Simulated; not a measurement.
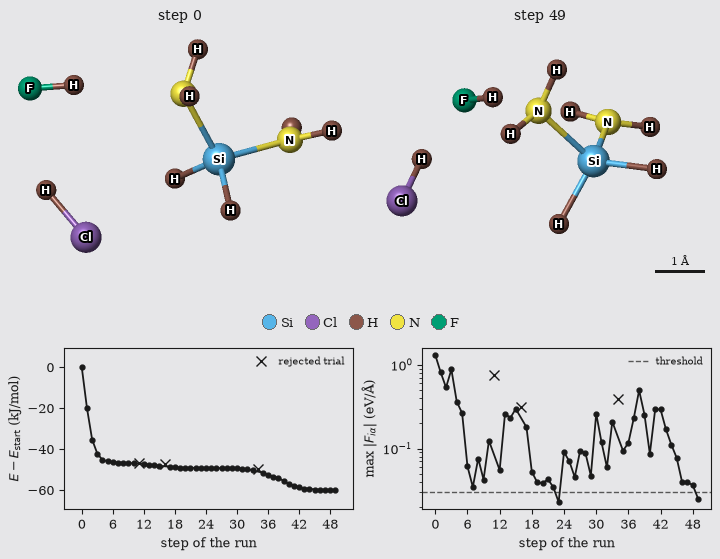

First and last geometry of a relaxation of SiN$_{2}$H$_{8}$ClF, with the history of the run. Style: ball-and-stick. Shown at a tilt.

The run was meant to prepare an end point of a later path (reaction) calculation, from a guessed geometry; whether the relaxed structure still is that end point isn't judged here.

Method: RKS PBE0-D4/def2-SVP. (no spin polarisation; force threshold 0.03 eV/Å; at most 50 steps)

What do the curves and the structures tell?

Answer. It converged. The atom that moves furthest after the best rigid fit is the F atom (1.96 Å). By element the largest moves are F 1.96 Å, H 1.86 Å, Cl 1.20 Å, N 0.97 Å, Si 0.56 Å. Near-neighbour distances that change, for instance: H–N 2.302 → 1.512 Å, F–H 0.915 → 1.005 Å, N–Si 1.798 → 1.782 Å, N–Si 1.723 → 1.713 Å. Bond angles that change, for instance: H–Si–N 104.5° → 118.6°, N–Si–N 114.1° → 105.1°, H–Si–N 105.2° → 113.8°. Among other motions, groups turn about N–Si by about 100°. After 46 accepted moves (49 points after the start) the energy has fallen by 59.8 kJ/mol. Largest force component: 1.3 eV/Å at the start, 0.025 eV/Å at the end. The line search rejected the trial steps at points 11, 16, 34 of the run, counted from 0. The forces were under the threshold at step 23 (counted from 0), but the run went on from there. The run took 2.5 min on 2 threads of Intel(R) Xeon(R) Platinum 8488C (Sapphire Rapids), on a shared host, peak memory 0.29 GiB.

```json
{"step": "0", "E − E(0), kJ/mol": "0.00", "largest force component, eV/Å": "1.3067", "note": ""}
{"step": "1", "E − E(0), kJ/mol": "-19.86", "largest force component, eV/Å": "0.8149", "note": ""}
{"step": "2", "E − E(0), kJ/mol": "-35.24", "largest force component, eV/Å": "0.5363", "note": ""}
{"step": "3", "E − E(0), kJ/mol": "-42.11", "largest force component, eV/Å": "0.8795", "note": ""}
{"step": "4", "E − E(0), kJ/mol": "-45.24", "largest force component, eV/Å": "0.3633", "note": ""}
{"step": "5", "E − E(0), kJ/mol": "-45.85", "largest force component, eV/Å": "0.2647", "note": ""}
{"step": "6", "E − E(0), kJ/mol": "-46.40", "largest force component, eV/Å": "0.0610", "note": ""}
{"step": "7", "E − E(0), kJ/mol": "-46.46", "largest force component, eV/Å": "0.0347", "note": ""}
{"step": "8", "E − E(0), kJ/mol": "-46.52", "largest force component, eV/Å": "0.0759", "note": ""}
{"step": "9", "E − E(0), kJ/mol": "-46.69", "largest force component, eV/Å": "0.0425", "note": ""}
{"step": "10", "E − E(0), kJ/mol": "-46.86", "largest force component, eV/Å": "0.1239", "note": ""}
{"step": "12", "E − E(0), kJ/mol": "-47.11", "largest force component, eV/Å": "0.0553", "note": ""}
{"step": "14", "E − E(0), kJ/mol": "-47.89", "largest force component, eV/Å": "0.2327", "note": ""}
{"step": "16", "E − E(0), kJ/mol": "-47.39", "largest force component, eV/Å": "0.3105", "note": "rejected"}
{"step": "18", "E − E(0), kJ/mol": "-48.86", "largest force component, eV/Å": "0.0526", "note": ""}
{"step": "20", "E − E(0), kJ/mol": "-49.02", "largest force component, eV/Å": "0.0384", "note": ""}
{"step": "22", "E − E(0), kJ/mol": "-49.08", "largest force component, eV/Å": "0.0345", "note": ""}
{"step": "24", "E − E(0), kJ/mol": "-49.15", "largest force component, eV/Å": "0.0906", "note": ""}
{"step": "26", "E − E(0), kJ/mol": "-49.20", "largest force component, eV/Å": "0.0455", "note": ""}
{"step": "28", "E − E(0), kJ/mol": "-49.24", "largest force component, eV/Å": "0.0880", "note": ""}
{"step": "31", "E − E(0), kJ/mol": "-49.47", "largest force component, eV/Å": "0.1180", "note": ""}
{"step": "33", "E − E(0), kJ/mol": "-50.32", "largest force component, eV/Å": "0.2090", "note": ""}
{"step": "35", "E − E(0), kJ/mol": "-51.46", "largest force component, eV/Å": "0.0940", "note": ""}
{"step": "37", "E − E(0), kJ/mol": "-53.40", "largest force component, eV/Å": "0.2294", "note": ""}
{"step": "39", "E − E(0), kJ/mol": "-55.54", "largest force component, eV/Å": "0.2542", "note": ""}
{"step": "41", "E − E(0), kJ/mol": "-57.78", "largest force component, eV/Å": "0.2948", "note": ""}
{"step": "43", "E − E(0), kJ/mol": "-59.16", "largest force component, eV/Å": "0.1701", "note": ""}
{"step": "45", "E − E(0), kJ/mol": "-59.67", "largest force component, eV/Å": "0.0775", "note": ""}
{"step": "47", "E − E(0), kJ/mol": "-59.78", "largest force component, eV/Å": "0.0395", "note": ""}
{"step": "49", "E − E(0), kJ/mol": "-59.82", "largest force component, eV/Å": "0.0252", "note": ""}
```
